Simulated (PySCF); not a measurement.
# Geometry relaxation, with input and output: C4H8O (charge +1)

C4H8O, charge +1, multiplicity 2, SMILES [CH2+][C](C)OC, computed with PBE0-D3(BJ)/def2-SVP geometry optimisation, gas phase (PySCF 2.14.0).

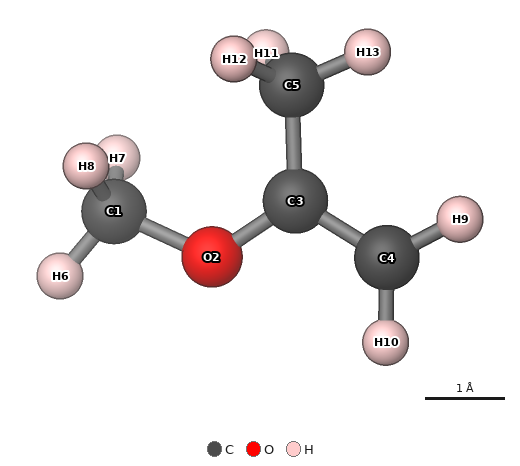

Figure 1. The input geometry (ball-and-stick view, seen at a tilt; atoms are numbered from 1 in the order of the input). Bond lengths as drawn: C–C 1.39 to 1.47 Å, C–H 1.08 to 1.10 Å and C–O 1.31 to 1.40 Å.

The input:
```
{"job": {"xc": "PBE0", "basis": "def2-SVP", "d3": "d3bj", "grid": 1, "kind": "geom"}, "charge": 1, "multiplicity": 2}
C      1.821563     0.153255    -0.764472
O      0.927380    -0.641219    -0.037950
C     -0.293124    -0.257856     0.230513
C     -1.055238    -1.159279     0.962358
C     -0.813486     1.046750    -0.217891
H      2.755180    -0.405877    -0.826469
H      1.993581     1.119484    -0.273180
H      1.444721     0.361877    -1.773902
H     -2.074174    -0.944135     1.236273
H     -0.627638    -2.101814     1.269300
H     -0.210700     1.864140     0.190219
H     -0.740738     1.140418    -1.305756
H     -1.847004     1.190047     0.080166
```

The first line tells a small driver script what to run in PySCF; the rest is the geometry in Å.

Machine: 1 CPU thread, shared host.

Command:
```bash
OMP_NUM_THREADS=1 python <driver script> task.json out
```

Log:
```
step   0  E = -231.69499899  max force = 0.028682
step   1  E = -231.69724536  max force = 0.009554
step   2  E = -231.69652351  max force = 0.006060
step   3  E = -231.69722180  max force = 0.003383
step   4  E = -231.69733071  max force = 0.007530
step   5  E = -231.69738223  max force = 0.003766
step   6  E = -231.69741984  max force = 0.000242
step   7  E = -231.69742262  max force = 0.000116
optimisation converged
```

Trajectory as extended XYZ (Å, eV, eV/Å), 8 frames, from step=0 to step=7:
```
13
Properties=species:S:1:pos:R:3:forces:R:3 step=0 energy=-6304.74206
C     1.8216    0.1533   -0.7645    0.6475   0.5942  -0.5429
O     0.9274   -0.6412   -0.0379   -1.4749  -0.1971   0.6555
C    -0.2931   -0.2579    0.2305    1.0296   0.5803  -0.6745
C    -1.0552   -1.1593    0.9624   -0.0478  -0.5939   0.3094
C    -0.8135    1.0468   -0.2179    0.2398  -0.1913  -0.0038
H     2.7552   -0.4059   -0.8265    0.1320  -0.0968   0.0095
H     1.9936    1.1195   -0.2732    0.0001   0.0431   0.2283
H     1.4447    0.3619   -1.7739   -0.1397  -0.1324  -0.1374
H    -2.0742   -0.9441    1.2363   -0.5255   0.2145   0.0922
H    -0.6276   -2.1018    1.2693    0.2674  -0.4657   0.1308
H    -0.2107    1.8641    0.1902    0.2028   0.2379   0.1672
H    -0.7407    1.1404   -1.3058    0.0140  -0.0125  -0.3500
H    -1.8470    1.1901    0.0802   -0.3452   0.0197   0.1158
13
Properties=species:S:1:pos:R:3:forces:R:3 step=1 energy=-6304.80318
C     1.8481    0.1783   -0.7413   -0.0601  -0.1042   0.1083
O     0.9028   -0.6165    0.0008    0.4913   0.0025  -0.2230
C    -0.3004   -0.2435    0.2206   -0.3693  -0.1704   0.2515
C    -1.0620   -1.1861    0.9612   -0.0855   0.1268  -0.0348
C    -0.8289    1.0481   -0.2483   -0.0075   0.1320  -0.0483
H     2.7698   -0.4087   -0.7717    0.0111  -0.0441   0.0087
H     2.0150    1.1265   -0.2147    0.0028   0.0748  -0.0046
H     1.4624    0.3472   -1.7543   -0.0060   0.0443  -0.0621
H    -2.1006   -0.9681    1.2224    0.0314  -0.0439   0.0005
H    -0.5994   -2.1291    1.2669   -0.0026   0.0224  -0.0013
H    -0.2230    1.8773    0.1595   -0.0231  -0.0125  -0.0023
H    -0.7531    1.1215   -1.3477   -0.0066  -0.0152   0.0100
H    -1.8747    1.1898    0.0473    0.0242  -0.0125  -0.0025
13
Properties=species:S:1:pos:R:3:forces:R:3 step=2 energy=-6304.78354
C     1.7163    0.0539   -1.0321   -0.1519  -0.0979  -0.1801
O     0.7849   -0.7195   -0.2563    0.1762   0.1130   0.3116
C    -0.2830   -0.2265    0.2651   -0.1250  -0.1432  -0.2367
C    -1.0030   -1.1355    1.0807    0.0000   0.0186   0.0016
C    -0.7323    1.1482   -0.0281   -0.0033   0.0059  -0.0987
H     2.6128   -0.5684   -1.1147    0.0303   0.0339   0.0572
H     1.9230    1.0076   -0.5300    0.0603  -0.0036  -0.0034
H     1.2939    0.2210   -2.0358   -0.0108   0.0314   0.0485
H    -1.9891   -0.8686    1.4688    0.0622   0.0096   0.0550
H    -0.5625   -2.1101    1.3141   -0.0468   0.0124  -0.0576
H    -0.0649    1.8964    0.4355    0.0425  -0.0332   0.0308
H    -0.6914    1.3212   -1.1182   -0.0526   0.0570   0.0676
H    -1.7507    1.3239    0.3376    0.0189  -0.0039   0.0042
13
Properties=species:S:1:pos:R:3:forces:R:3 step=3 energy=-6304.80254
C     1.7910    0.1179   -0.8883   -0.0730  -0.0642  -0.0807
O     0.8578   -0.6722   -0.1331    0.0410   0.0779   0.1740
C    -0.2931   -0.2381    0.2457   -0.0160  -0.0712  -0.1432
C    -1.0356   -1.1613    1.0234    0.0116   0.0076  -0.0008
C    -0.7878    1.0982   -0.1378   -0.0255  -0.0084  -0.0346
H     2.7023   -0.4850   -0.9469    0.0100   0.0217   0.0265
H     1.9745    1.0705   -0.3728    0.0273  -0.0044  -0.0065
H     1.3873    0.2905   -1.8977   -0.0041   0.0168   0.0260
H    -2.0510   -0.9211    1.3472    0.0370  -0.0002   0.0249
H    -0.5816   -2.1193    1.2953   -0.0260   0.0152  -0.0323
H    -0.1532    1.8908    0.2966    0.0226  -0.0171   0.0140
H    -0.7335    1.2171   -1.2345   -0.0232   0.0255   0.0347
H    -1.8204    1.2547    0.1945    0.0183   0.0007  -0.0020
13
Properties=species:S:1:pos:R:3:forces:R:3 step=4 energy=-6304.80551
C     1.8209    0.1566   -0.8202    0.0435   0.0816  -0.0469
O     0.8978   -0.6367   -0.0645   -0.3872  -0.0211   0.1659
C    -0.2990   -0.2499    0.2338    0.3070   0.1547  -0.1800
C    -1.0480   -1.1799    0.9911    0.0689  -0.1077   0.0088
C    -0.8134    1.0694   -0.1898   -0.0077  -0.0927   0.0503
H     2.7429   -0.4325   -0.8605   -0.0138   0.0321  -0.0183
H     1.9943    1.1181   -0.3126   -0.0079  -0.0579  -0.0029
H     1.4230    0.3267   -1.8330    0.0112  -0.0330   0.0437
H    -2.0727   -0.9571    1.2932   -0.0140   0.0247  -0.0002
H    -0.5892   -2.1323    1.2718   -0.0032   0.0001   0.0001
H    -0.1924    1.8746    0.2409    0.0045   0.0050  -0.0049
H    -0.7532    1.1738   -1.2862    0.0073   0.0030  -0.0173
H    -1.8516    1.2136    0.1277   -0.0087   0.0113   0.0017
13
Properties=species:S:1:pos:R:3:forces:R:3 step=5 energy=-6304.80691
C     1.8173    0.1471   -0.8236    0.0103  -0.0092   0.0391
O     0.8897   -0.6387   -0.0579    0.1937  -0.0048  -0.1192
C    -0.2964   -0.2432    0.2295   -0.1669  -0.0395   0.1410
C    -1.0448   -1.1774    0.9887   -0.0371   0.0381  -0.0203
C    -0.8125    1.0741   -0.1853    0.0238   0.0409  -0.0136
H     2.7386   -0.4408   -0.8648    0.0013  -0.0267  -0.0032
H     1.9957    1.1061   -0.3186   -0.0070   0.0279   0.0089
H     1.4146    0.3072   -1.8330   -0.0103   0.0064  -0.0305
H    -2.0661   -0.9481    1.2982   -0.0127  -0.0030   0.0048
H    -0.5895   -2.1328    1.2612    0.0162  -0.0178   0.0067
H    -0.1890    1.8760    0.2492   -0.0086   0.0021  -0.0042
H    -0.7523    1.1900   -1.2806    0.0046  -0.0083  -0.0177
H    -1.8500    1.2193    0.1337   -0.0073  -0.0061   0.0083
13
Properties=species:S:1:pos:R:3:forces:R:3 step=6 energy=-6304.80793
C     1.8176    0.1565   -0.8248   -0.0087  -0.0026   0.0012
O     0.8934   -0.6365   -0.0638    0.0014  -0.0021   0.0058
C    -0.2951   -0.2455    0.2347   -0.0010  -0.0053  -0.0124
C    -1.0411   -1.1824    0.9914    0.0021   0.0042   0.0034
C    -0.8147    1.0701   -0.1848   -0.0020   0.0047   0.0025
H     2.7384   -0.4325   -0.8723    0.0010   0.0004  -0.0006
H     1.9938    1.1135   -0.3137    0.0021   0.0017  -0.0009
H     1.4129    0.3232   -1.8336    0.0018   0.0023   0.0013
H    -2.0638   -0.9567    1.3000    0.0035  -0.0036   0.0005
H    -0.5814   -2.1362    1.2656   -0.0007   0.0023  -0.0031
H    -0.1934    1.8776    0.2415    0.0001   0.0009  -0.0019
H    -0.7580    1.1757   -1.2820   -0.0019  -0.0022   0.0042
H    -1.8521    1.2138    0.1368    0.0023  -0.0006  -0.0001
13
Properties=species:S:1:pos:R:3:forces:R:3 step=7 energy=-6304.80801
C     1.8163    0.1610   -0.8272   -0.0007   0.0036   0.0000
O     0.8949   -0.6350   -0.0665   -0.0051  -0.0038   0.0050
C    -0.2941   -0.2471    0.2342    0.0027   0.0060  -0.0025
C    -1.0367   -1.1862    0.9915    0.0036  -0.0026  -0.0014
C    -0.8170    1.0684   -0.1818   -0.0001  -0.0018  -0.0009
H     2.7376   -0.4269   -0.8789   -0.0005   0.0009  -0.0012
H     1.9934    1.1167   -0.3136    0.0002  -0.0022  -0.0002
H     1.4094    0.3314   -1.8345   -0.0003  -0.0002   0.0005
H    -2.0592   -0.9632    1.3023   -0.0003  -0.0009   0.0013
H    -0.5748   -2.1396    1.2629    0.0008   0.0008  -0.0013
H    -0.1948    1.8766    0.2417    0.0010   0.0002  -0.0010
H    -0.7651    1.1741   -1.2793   -0.0019   0.0004   0.0004
H    -1.8532    1.2105    0.1439    0.0003  -0.0005   0.0012
```

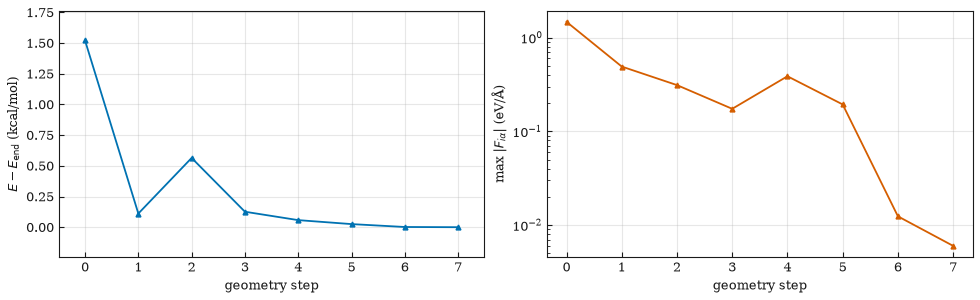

Figure 2. Progress of the relaxation, step by step (steps are counted from 0).

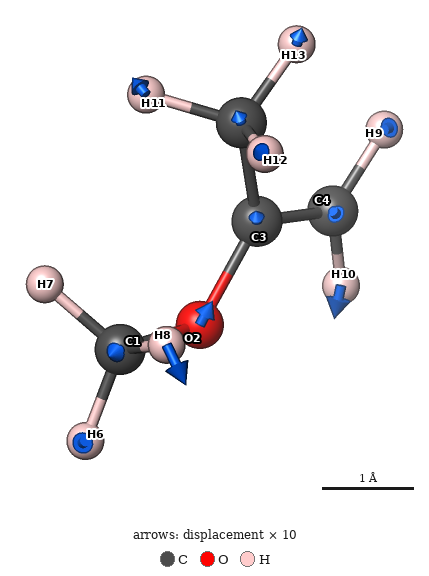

Figure 3. The starting structure with the displacements as blue arrows, magnified 10 times (ball-and-stick view, seen at a tilt). The two geometries are laid on each other by the best rigid fit. H8 moves most after the best rigid fit: 0.050 Å. By element the largest moves are H 0.050 Å, O 0.031 Å, C 0.026 Å. Among the contacts that change: C1–O2 1.399 → 1.436 Å, C3–C4 1.389 → 1.417 Å, O2–C3 1.307 → 1.286 Å, C4–H10 1.080 → 1.094 Å. Among the angles that change: H7–C1–H8 107.3° → 110.7°. The energy falls by 1.52 kcal/mol in 7 geometry steps. The largest force component goes from 1.5 to 0.006 eV/Å. (Atoms are counted from 1 in the order of the input.)

Summary:

```tsv
quantity	value
outcome	converged
total energy	−231.697423 hartree
⟨S²⟩	0.758
point group	C1
wall time	44 s
peak memory	0.5 GiB
```

Hardware: one thread of Arm Neoverse V2. The machine was shared with other jobs.
